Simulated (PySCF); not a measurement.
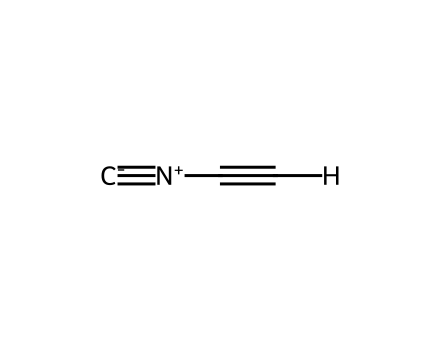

Structural formula above. Computed geometry: PBE0-D3(BJ)/def2-SVP optimisation. No frequency run is at hand to confirm it as a minimum.

Describe the 3D structure.

It has 5 atoms: 3 carbon, 1 hydrogen and 1 nitrogen (C₃HN). Its SMILES string is `[C-]#[N+]C#C`. Among its groups: alkyne. The point group is C∞v. All atoms lie on one line. Coordination: 1 N linear; 2 C linear.

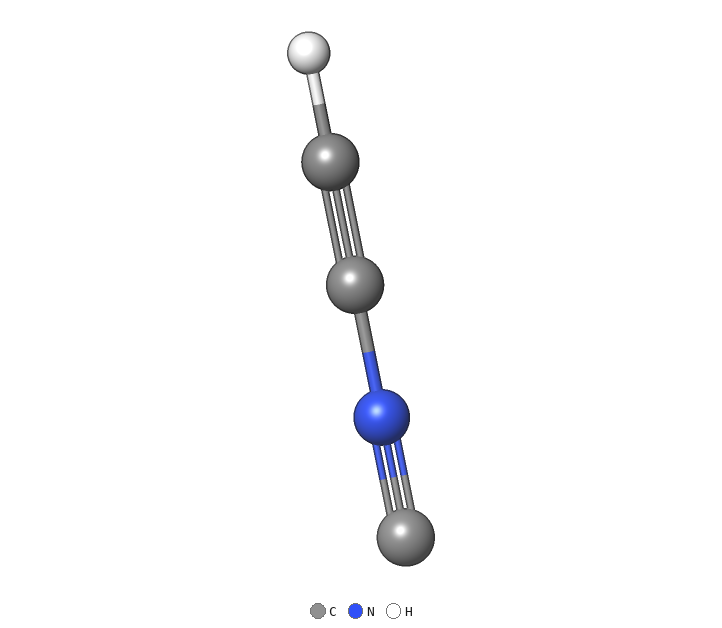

The PBE0-D3(BJ)/def2-SVP geometry optimisation behind this (5 atoms in its input) took 8.6 s of wall time on one thread of Arm Neoverse V1, with a peak memory of 0.27 GiB. The host was shared with other jobs.
